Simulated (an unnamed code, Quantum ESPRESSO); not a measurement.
# Sc2CCl2 MXene, 1 layer in an electric field, part 4 of 7

Aim: how Sc2CCl2 MXene, 1 layer screens a field along its normal, and what the field does to its bands.

Quantum ESPRESSO 7.5; plane-wave DFT, PBE, GBRV ultrasoft pseudopotentials; geometry and cross-check by the unnamed code with PAW datasets.

So far. Step 5 (Band structure: no field): Along this path the valence top lies at Γ and the conduction bottom at M. Step 6 (Ground state: field 0.1 V/Å): The dipole goes from -0.0000 to 0.0389 e Å, 0.3891 e Å per V/Å.

## 7. Electrostatic potential

The input, f1.pot.in:

```
&inputpp
  prefix = 'f1'
  outdir = './out'
  filplot = 'f1.pot.dat'
  plot_num = 11
/
```

Launch:

```bash
OMP_NUM_THREADS=1 mpirun -n 4 pp.x -in f1.pot.in > f1.pot.out
```

Read from the output:

| Property | Result |
| --- | --- |
| slope of the potential above | 0.1000 eV/Å |
| upper vacuum line continued to the top atoms, over the valence top | 5.926 eV |
| slope of the potential below | 0.09999 eV/Å |
| lower vacuum line continued to the bottom atoms, over the valence top | 6.030 eV |

The slope in the vacuum is 0.100 eV/Å for an applied 0.10 V/Å, as it should be.

## 8. Self-consistent run: field 0.2 V/Å

The input, f2.in:

```
&control
  prefix = 'f2'
  outdir = './out'
  pseudo_dir = './pseudo'
  calculation = 'scf'
  tprnfor = .true.
  tefield = .true.
  dipfield = .true.
/
&system
  ibrav = 0
  nat = 5
  ntyp = 3
  ecutwfc = 40
  ecutrho = 200
  occupations = 'smearing'
  smearing = 'fd'
  degauss = 0.004
  edir = 3
  emaxpos = 0.97
  eopreg = 0.04
  eamp = 0.00388938
/
&electrons
  conv_thr = 1e-09
  mixing_beta = 0.4
  electron_maxstep = 120
  mixing_mode = 'plain'
  startingpot = 'file'
/
ATOMIC_SPECIES
  Cl  35.4500  cl_pbe_v1.4.uspp.F.UPF
  Sc  44.9559  sc_pbe_v1.uspp.F.UPF
  C   12.0110  c_pbe_v1.2.uspp.F.UPF
CELL_PARAMETERS angstrom
  3.44543660479831 0.00000000000000 0.00000000000000
  -1.72271830239915 2.98383562688414 -0.00000000000000
  0.00000000000000 -0.00000000000000 23.02912625740000
ATOMIC_POSITIONS crystal
  Cl  0.333333333333 0.666666666667 0.374023181471
  Sc  0.666666666667 0.333333333333 0.446591237779
  C   -0.000000000000 0.000000000000 0.499999845465
  Sc  0.333333333333 0.666666666667 0.553408711050
  Cl  0.666666666667 0.333333333333 0.625977024234
K_POINTS automatic
  12 12 1 0 0 0
```

Launch:

```bash
cp -r out/f0.save out/f2.save
OMP_NUM_THREADS=1 mpirun -n 4 pw.x -nk 4 -in f2.in > f2.out
```

Output:

```text
[banner, memory and clock lines left out]
Program PWSCF v.7.5 starts
[...]
number of electrons       =        40.00
     number of Kohn-Sham states=           24
     kinetic-energy cutoff     =      40.0000  Ry
     charge density cutoff     =     200.0000  Ry
[...]
number of k points=    74  Fermi-Dirac smearing, width (Ry)=  0.0040
[...]
Dense  grid:    76353 G-vectors     FFT dimensions: (  30,  30, 200)
[...]
The initial density is read from file :
[...]
negative rho (up, down):  2.996E-02 0.000E+00
[...]
Starting wfcs are   38 randomized atomic wfcs
[...]
negative rho (up, down):  3.002E-02 0.000E+00
[...]
estimated scf accuracy    <       0.03542782 Ry
[...]
negative rho (up, down):  3.003E-02 0.000E+00
[...]
estimated scf accuracy    <       0.31168267 Ry
[...]
negative rho (up, down):  3.003E-02 0.000E+00
[...]
estimated scf accuracy    <       0.00125452 Ry
[...]
negative rho (up, down):  3.002E-02 0.000E+00
[...]
estimated scf accuracy    <       0.00006680 Ry
[...]
negative rho (up, down):  3.001E-02 0.000E+00
[...]
estimated scf accuracy    <       0.00000539 Ry
[...]
negative rho (up, down):  2.998E-02 0.000E+00
[...]
estimated scf accuracy    <       0.00000155 Ry
[...]
negative rho (up, down):  2.997E-02 0.000E+00
[...]
estimated scf accuracy    <       0.00000032 Ry
[...]
negative rho (up, down):  2.996E-02 0.000E+00
[...]
estimated scf accuracy    <       0.00000004 Ry
[...]
negative rho (up, down):  2.996E-02 0.000E+00
[...]
estimated scf accuracy    <       0.00000008 Ry
[...]
negative rho (up, down):  2.996E-02 0.000E+00
[...]
estimated scf accuracy    <          8.8E-09 Ry
[...]
negative rho (up, down):  2.996E-02 0.000E+00
[...]
estimated scf accuracy    <          2.9E-09 Ry
[...]
negative rho (up, down):  2.996E-02 0.000E+00
[...]
Computed dipole along edir(3) :
        Dipole                0.1471 Ry au,          0.3739 Debye
        Dipole field          0.0012 Ry au,
        E field amplitude [Ha a.u.]:  3.8894E-03
        Potential amp.        0.2283 Ry
        Total length         41.7780 bohr
[...]
the Fermi energy is    -0.3927 ev
!    total energy              =    -267.29461954 Ry
     estimated scf accuracy    <          3.4E-10 Ry
     smearing contrib. (-TS)   =      -0.00000135 Ry
     internal energy E=F+TS    =    -267.29461819 Ry
[...]
one-electron contribution =   -2011.20446508 Ry
     hartree contribution      =    1007.08271072 Ry
     xc contribution           =     -49.31402160 Ry
     ewald contribution        =     786.14213183 Ry
     electric field correction =      -0.00097405 Ry
     convergence has been achieved in  12 iterations
     negative rho (up, down):  2.996E-02 0.000E+00
[...]
Total force =     0.005804     Total SCF correction =     0.000040
[...]
```

Read from the output:

| Property | Result |
| --- | --- |
| free energy | -3636.7286 eV |
| Fermi energy | -0.3927 eV |
| dipole along the normal | 0.07784 e·Å |
| valence top, on the run's zero | -0.8450 eV |
| conduction bottom, on the run's zero | 0.05282 eV |
| gap by band count | 0.8978 eV |

The dipole goes from -0.0000 to 0.0778 e Å, 0.3893 e Å per V/Å.

## 9. Electrostatic potential

The input, f2.pot.in:

```
&inputpp
  prefix = 'f2'
  outdir = './out'
  filplot = 'f2.pot.dat'
  plot_num = 11
/
```

Launch:

```bash
OMP_NUM_THREADS=1 mpirun -n 4 pp.x -in f2.pot.in > f2.pot.out
```

Numbers from this step:

```
slope of the potential above                                          : 0.2000 eV/Å
upper vacuum line continued to the top atoms, over the valence top    : 5.874 eV
slope of the potential below                                          : 0.2000 eV/Å
lower vacuum line continued to the bottom atoms, over the valence top : 6.084 eV
```

The slope in the vacuum is 0.200 eV/Å for an applied 0.20 V/Å, as it should be.

## 10. Bands along a path: field 0.2 V/Å

The input, f2.bands.in:

```
&control
  prefix = 'f2.bands'
  outdir = './out'
  pseudo_dir = './pseudo'
  calculation = 'bands'
  tefield = .true.
  dipfield = .true.
/
&system
  ibrav = 0
  nat = 5
  ntyp = 3
  ecutwfc = 40
  ecutrho = 200
  occupations = 'smearing'
  smearing = 'fd'
  degauss = 0.004
  edir = 3
  emaxpos = 0.97
  eopreg = 0.04
  eamp = 0.00388938
  nbnd = 26
/
&electrons
  conv_thr = 1e-07
  mixing_beta = 0.4
  electron_maxstep = 120
  mixing_mode = 'local-TF'
/
ATOMIC_SPECIES
  Cl  35.4500  cl_pbe_v1.4.uspp.F.UPF
  Sc  44.9559  sc_pbe_v1.uspp.F.UPF
  C   12.0110  c_pbe_v1.2.uspp.F.UPF
CELL_PARAMETERS angstrom
  3.44543660479831 0.00000000000000 0.00000000000000
  -1.72271830239915 2.98383562688414 -0.00000000000000
  0.00000000000000 -0.00000000000000 23.02912625740000
ATOMIC_POSITIONS crystal
  Cl  0.333333333333 0.666666666667 0.374023181471
  Sc  0.666666666667 0.333333333333 0.446591237779
  C   -0.000000000000 0.000000000000 0.499999845465
  Sc  0.333333333333 0.666666666667 0.553408711050
  Cl  0.666666666667 0.333333333333 0.625977024234
K_POINTS crystal_b
4
  0.0000000000 0.0000000000 0.0000000000 14
  0.5000000000 0.0000000000 0.0000000000 14
  0.3333333333 0.3333333333 0.0000000000 14
  0.0000000000 0.0000000000 0.0000000000 1
```

Launch:

```bash
cp -r out/f2.save out/f2.bands.save
cp out/f2.xml out/f2.bands.xml
OMP_NUM_THREADS=1 mpirun -n 4 pw.x -nk 4 -in f2.bands.in > f2.bands.out
```

Output:

```text
[banner, memory and clock lines left out]
Program PWSCF v.7.5 starts
[citation notice left out]

[...]
bravais-lattice index     =            0
     lattice parameter (alat)  =       6.5109  a.u.
     unit-cell volume          =    1597.6926 (a.u.)^3
     number of atoms/cell      =            5
     number of atomic types    =            3
     number of electrons       =        40.00
     number of Kohn-Sham states=           26
     kinetic-energy cutoff     =      40.0000  Ry
     charge density cutoff     =     200.0000  Ry
     Exchange-correlation= SLA  PW   PBE  PBE
                           (   1   4   3   4   0   0   0)

[...]
PseudoPot. # 1 for Cl read from file:
     ./pseudo/cl_pbe_v1.4.uspp.F.UPF
     Pseudo is Ultrasoft + core correction, Zval =  7.0
     Generated by new atomic code, or converted to UPF format
     Using radial grid of  909 points,  6 beta functions with:
                l(1) =   0
                l(2) =   0
                l(3) =   1
                l(4) =   1
                l(5) =   2
                l(6) =   2
     Q(r) pseudized with  8 coefficients,  rinner =    1.300   1.300   1.300
                                                       1.300   1.300

     PseudoPot. # 2 for Sc read from file:
     ./pseudo/sc_pbe_v1.uspp.F.UPF
     Pseudo is Ultrasoft + core correction, Zval = 11.0
     Generated by new atomic code, or converted to UPF format
     Using radial grid of  849 points,  6 beta functions with:
                l(1) =   0
                l(2) =   0
                l(3) =   1
                l(4) =   1
                l(5) =   2
                l(6) =   2
     Q(r) pseudized with  6 coefficients,  rinner =    1.200   1.200   1.200
                                                       1.200   1.200

     PseudoPot. # 3 for C  read from file:
     ./pseudo/c_pbe_v1.2.uspp.F.UPF
     Pseudo is Ultrasoft + core correction, Zval =  4.0
     Generated by new atomic code, or converted to UPF format
     Using radial grid of  721 points,  4 beta functions with:
                l(1) =   0
                l(2) =   0
                l(3) =   1
                l(4) =   1
     Q(r) pseudized with  8 coefficients,  rinner =    1.100   1.100   1.100

     atomic species   valence    mass     pseudopotential
     Cl                7.00    35.45000     Cl( 1.00)
     Sc               11.00    44.95590     Sc( 1.00)
     C                 4.00    12.01100     C ( 1.00)

     No symmetry found

[...]
number of k points=    43  Fermi-Dirac smearing, width (Ry)=  0.0040
[...]
Dense  grid:    76353 G-vectors     FFT dimensions: (  30,  30, 200)

     Smooth grid:    54481 G-vectors     FFT dimensions: (  27,  27, 180)

     Check: negative core charge=   -0.000002

     The potential is recalculated from file :
     ./out/f2.bands.save/charge-density

     negative rho (up, down):  2.996E-02 0.000E+00

     Adding external electric field

     Computed dipole along edir(3) :
        Dipole                0.1471 Ry au,          0.3739 Debye
        Dipole field          0.0012 Ry au,

        E field amplitude [Ha a.u.]:  3.8894E-03
        Potential amp.        0.2283 Ry
        Total length         41.7780 bohr

     Starting wfcs are   38 randomized atomic wfcs

     Band Structure Calculation
     Davidson diagonalization with overlap

     ethr =  2.50E-10,  avg # of iterations = 59.0

     End of band structure calculation

          k = 0.0000 0.0000 0.0000 (  6891 PWs)   bands (ev):

   -49.2805 -49.2292 -28.0722 -27.8111 -27.8109 -27.8109 -27.7624 -27.7624
   -16.3577 -16.2122  -9.6024  -5.3561  -4.4730  -3.2966  -3.2966  -3.0826
    -3.0826  -1.7279  -0.8451  -0.8451   1.6284   1.6284   1.9193   2.9903
     2.9903   3.0816

          k = 0.0357 0.0206 0.0000 (  6901 PWs)   bands (ev):

   -49.2801 -49.2290 -28.0711 -27.8228 -27.8119 -27.8023 -27.7649 -27.7627
   -16.3512 -16.2059  -9.5925  -5.3424  -4.4821  -3.3196  -3.3003  -3.1290
    -3.0895  -1.7182  -0.8913  -0.8564   1.6079   1.6497   1.9290   2.9696
     2.9955   3.0723

[...]
```

This step gave:

- valence top, on the run's zero: -0.8451 eV
- conduction bottom, on the run's zero: 0.05285 eV
- gap by band count: 0.8979 eV

Band numbers count within the set of bands kept for display. The electronic bands at the labelled points (eV, zero at the highest filled level of the SCF mesh; v1 is the highest filled band, c1 the lowest empty one):

```
point     v4     v3     v2     v1    c1    c2    c3    c4
    Γ  -2.24  -0.88   0.00   0.00  2.47  2.47  2.76  3.84
    M  -2.75  -1.79  -0.65  -0.28  0.90  3.83  4.18  4.42
    K  -3.36  -1.47  -1.47  -0.53  2.97  3.26  3.27  4.30
    Γ  -2.24  -0.88   0.00   0.00  2.47  2.47  2.76  3.84
```

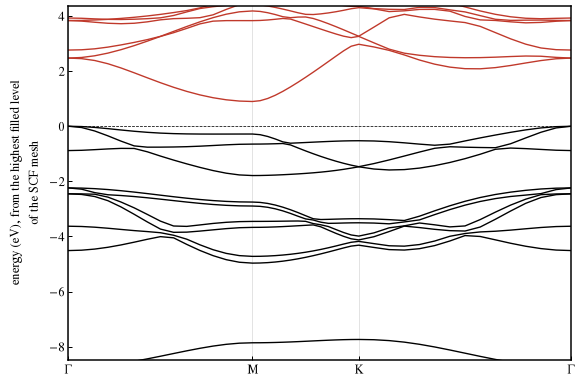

Electronic bands along the path; lines of filled and empty bands in two colours.

Upper empty bands that drop with the field can be states of the vacuum, held by the sawtooth; they depend on the cell's width.

Along this path the valence top lies at Γ and the conduction bottom at M.

## 11. Ground state: field 0.4 V/Å

f3.in is the input of step 8 with these lines changed:

```diff
@@ -1,3 +1,3 @@
 &control
-  prefix = 'f2'
+  prefix = 'f3'
   outdir = './out'
@@ -21,3 +21,3 @@
   eopreg = 0.04
-  eamp = 0.00388938
+  eamp = 0.00777876
 /
```

Launch:

```bash
cp -r out/f0.save out/f3.save
OMP_NUM_THREADS=1 mpirun -n 4 pw.x -nk 4 -in f3.in > f3.out
```

Output:

```text
[banner, memory and clock lines left out]
Program PWSCF v.7.5 starts
[...]
number of electrons       =        40.00
     number of Kohn-Sham states=           24
     kinetic-energy cutoff     =      40.0000  Ry
     charge density cutoff     =     200.0000  Ry
[...]
number of k points=    74  Fermi-Dirac smearing, width (Ry)=  0.0040
[...]
Dense  grid:    76353 G-vectors     FFT dimensions: (  30,  30, 200)
[...]
The initial density is read from file :
[...]
negative rho (up, down):  2.996E-02 0.000E+00
[...]
Starting wfcs are   38 randomized atomic wfcs
[...]
negative rho (up, down):  3.000E-02 0.000E+00
[...]
estimated scf accuracy    <       0.14560979 Ry
[...]
negative rho (up, down):  3.000E-02 0.000E+00
[...]
estimated scf accuracy    <       1.38796726 Ry
[...]
negative rho (up, down):  3.000E-02 0.000E+00
[...]
estimated scf accuracy    <       0.01197649 Ry
[...]
negative rho (up, down):  3.002E-02 0.000E+00
[...]
estimated scf accuracy    <       0.00162097 Ry
[...]
negative rho (up, down):  3.002E-02 0.000E+00
[...]
estimated scf accuracy    <       0.00007060 Ry
[...]
negative rho (up, down):  3.000E-02 0.000E+00
[...]
estimated scf accuracy    <       0.00000591 Ry
[...]
negative rho (up, down):  2.998E-02 0.000E+00
[...]
estimated scf accuracy    <       0.00000089 Ry
[...]
negative rho (up, down):  2.997E-02 0.000E+00
[...]
estimated scf accuracy    <       0.00000131 Ry
[...]
negative rho (up, down):  2.996E-02 0.000E+00
[...]
estimated scf accuracy    <       0.00000011 Ry
[...]
negative rho (up, down):  2.996E-02 0.000E+00
[...]
estimated scf accuracy    <          6.6E-09 Ry
[...]
negative rho (up, down):  2.995E-02 0.000E+00
[...]
Computed dipole along edir(3) :
        Dipole                0.2943 Ry au,          0.7481 Debye
        Dipole field          0.0023 Ry au,
        E field amplitude [Ha a.u.]:  7.7788E-03
        Potential amp.        0.4565 Ry
        Total length         41.7780 bohr
[...]
the Fermi energy is    -0.3628 ev
!    total energy              =    -267.29633618 Ry
     estimated scf accuracy    <          5.6E-10 Ry
     smearing contrib. (-TS)   =      -0.00000136 Ry
     internal energy E=F+TS    =    -267.29633483 Ry
[...]
one-electron contribution =   -2011.19591776 Ry
     hartree contribution      =    1007.07510282 Ry
     xc contribution           =     -49.31375411 Ry
     ewald contribution        =     786.14213183 Ry
     electric field correction =      -0.00389761 Ry
     convergence has been achieved in  11 iterations
     negative rho (up, down):  2.995E-02 0.000E+00
[...]
Total force =     0.011612     Total SCF correction =     0.000076
[...]
```

Read from the output:

- free energy: -3636.7519 eV
- Fermi energy: -0.3628 eV
- dipole along the normal: 0.1558 e·Å
- valence top, on the run's zero: -0.8148 eV
- conduction bottom, on the run's zero: 0.08263 eV
- gap by band count: 0.8975 eV

The dipole goes from -0.0000 to 0.1558 e Å, 0.3894 e Å per V/Å.

## 12. Potential by pp.x

The input, f3.pot.in:

```
&inputpp
  prefix = 'f3'
  outdir = './out'
  filplot = 'f3.pot.dat'
  plot_num = 11
/
```

Launch:

```bash
OMP_NUM_THREADS=1 mpirun -n 4 pp.x -in f3.pot.in > f3.pot.out
```

Numbers from this step:

| Item | Value |
| --- | --- |
| slope of the potential above | 0.4000 eV/Å |
| upper vacuum line continued to the top atoms, over the valence top | 5.773 eV |
| slope of the potential below | 0.4000 eV/Å |
| lower vacuum line continued to the bottom atoms, over the valence top | 6.193 eV |

The slope in the vacuum is 0.400 eV/Å for an applied 0.40 V/Å, as it should be.

Each curve counts from the valence top of its own run.

The potential energy (potential at 0 V/Å) oscillates, so the rows of the table below give means over windows of 1.73 Å about each position, cut where the curve ends. Its maxima inside the range that stand out by 2 % of the span (Å: eV): 9.3: -2.34, 11.1: -3.98, 12.0: -3.98, 13.7: -2.34. Its minima: 8.6: -12.3, 10.2: -10.2, 11.5: -5.84, 12.8: -10.2, 14.4: -12.3.

The runs together. The potential energy by z; means over each step:

```
z (Å)  potential at 0 V/Å (eV)  potential at 0.1 V/Å (eV)  potential at 0.2 V/Å (eV)  potential at 0.4 V/Å (eV)
 0.86                     5.98                       5.28                       4.59                       3.20
 2.59                     5.98                       5.43                       4.88                       3.79
 4.32                     5.98                       5.60                       5.23                       4.48
 6.05                     5.95                       5.75                       5.55                       5.14
 7.78                    0.197                      0.131                     0.0665                    -0.0631
 9.51                    -6.83                      -6.85                      -6.87                      -6.92
11.24                    -5.54                      -5.54                      -5.54                      -5.54
12.97                    -6.51                      -6.50                      -6.48                      -6.46
14.70                    -4.13                      -4.08                      -4.04                      -3.95
16.43                     5.83                       5.98                       6.14                       6.45
18.16                     5.98                       6.30                       6.62                       7.27
19.89                     5.98                       6.47                       6.97                       7.96
21.62                     5.98                       6.63                       7.29                       8.60
```

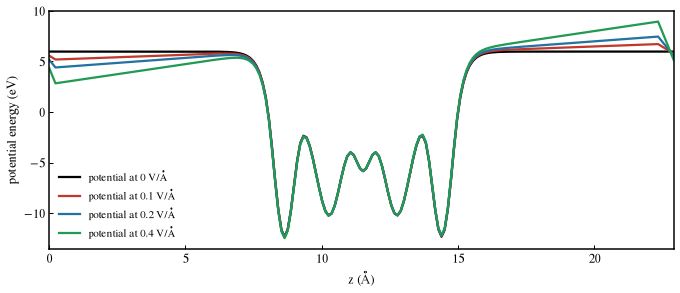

Potential energy, plotted against z.

(Continued in part 5 of 7.)

[Logs are printed without paths, hosts, clocks, repeated set-up lines and the standing remarks that a program may print on its own settings, such as how far it seeks lower states.]

[Hosts, paths, dates, database ids (printed as entryN), source tags and the programs' standing remarks are cut or masked in the printed files.]

[Maps of the electrostatic potential energy from the unnamed code leave out the sawtooth potential of an applied field or a dipole correction, so their vacuum need not be flat; planar profiles and work functions include it.]
